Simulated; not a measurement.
```sh
dft run in.yaml --threads 2 --pin off --events-out ev --progress --plain --max-ram 4352MiB
```

```yaml
crystal:
  periodic: [false, false, false]
  atoms:
    - {symbol: B, position_ang: [-1.063892, -0.117425, -0.727447]}
    - {symbol: Ge, position_ang: [0.613787, -0.115431, 0.457629]}
    - {symbol: Br, position_ang: [1.642291, 1.968005, 0.457215]}
    - {symbol: H, position_ang: [-1.689001, -1.130310, -0.829193]}
    - {symbol: H, position_ang: [-1.421286, 0.859708, -1.307104]}
    - {symbol: H, position_ang: [0.295386, -0.423662, 1.931455]}
    - {symbol: H, position_ang: [1.683816, -1.108984, -0.028255]}
basis:
  gaussian: {orbitals: def2-TZVPP}
hamiltonian: {xc: {name: r2SCANh}, dispersion: d4}
output: {orbitals: {seedname: orbitals}}
```

What structure does this define?

It has 7 atoms: 1 boron, 1 bromine, 1 germanium and 4 hydrogen (BBrGeH₄). SMILES: `[BH2][GeH2][Br]`. Among its groups: B–H bond. The point group is Cs. Coordination: 1 B trigonal planar; 1 Ge tetrahedral.

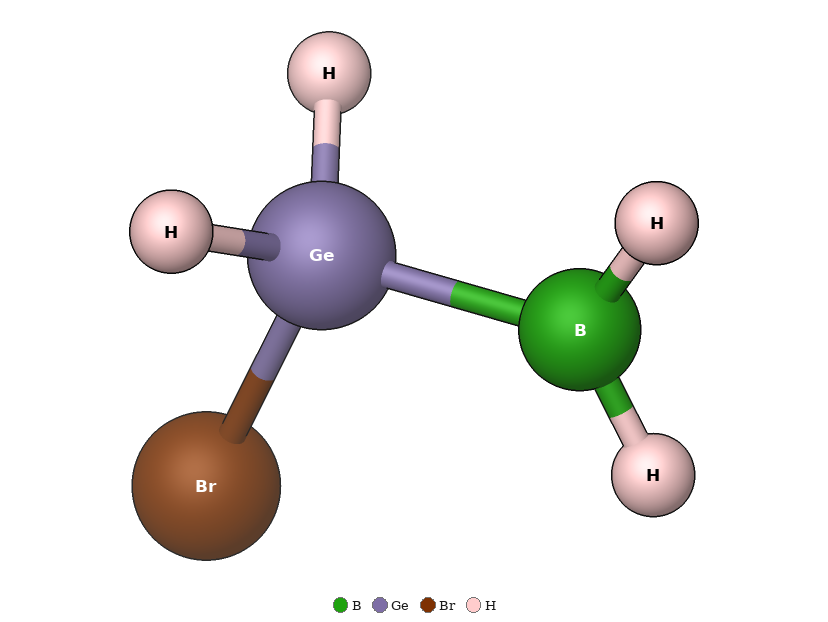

Cost: the r2SCANh-D4/def2-TZVPP single point behind this (7 atoms in its input) took 6.5 s on 2 threads of Arm Neoverse V1. The host was shared, and the program was a development build.
